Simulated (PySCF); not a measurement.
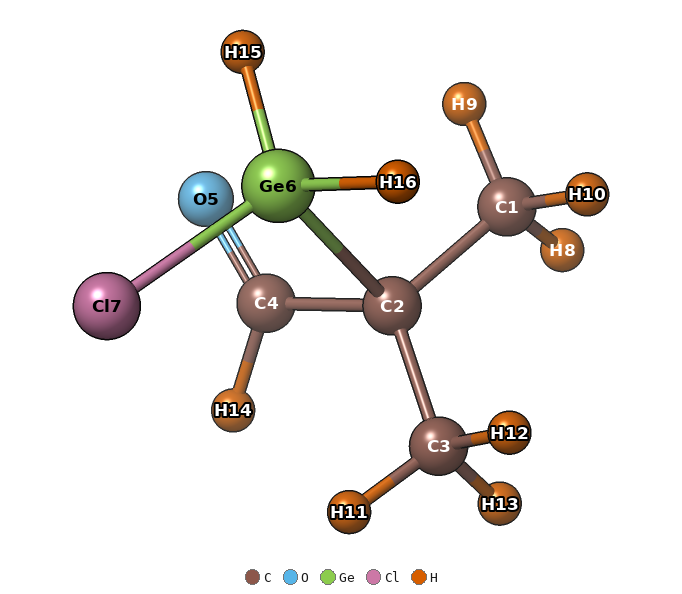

Charge +1, doublet. Computed geometry: GFN2-xTB optimisation. No frequency run is at hand to confirm it as a minimum. Method: UKS B3LYP, def2-TZVP-core on Ge, pcH-1 on C Cl H O, non-relativistic (PySCF 2.14.0).

Give the isotropic hyperfine couplings (Fermi-contact term alone) of C1, C2, C3, C4, O5, Cl7, H8, H9, H10, H11, H12, H13, H14, H15, H16.

```csv
atom,isotope,a_iso (MHz)
C1,13C,−14.4
C2,13C,25.5
C3,13C,−10.0
C4,13C,−32.1
O5,17O,−16.7
Cl7,35Cl,1.9
H8,1H,112.1
H9,1H,12.5
H10,1H,43.6
H11,1H,2.5
H12,1H,47.2
H13,1H,92.5
H14,1H,184.0
H15,1H,53.0
H16,1H,38.5
```

The geometry is semi-empirical. Around Ge such bond lengths and angles can be off by a tenth of an ångström or more and by several degrees, and values that hang on the shape move with them.

The PySCF run behind this (16 atoms in its input) took 3.7 min on one thread of Arm Neoverse V2, with a peak memory of 1.5 GiB. The host was shared with other jobs.
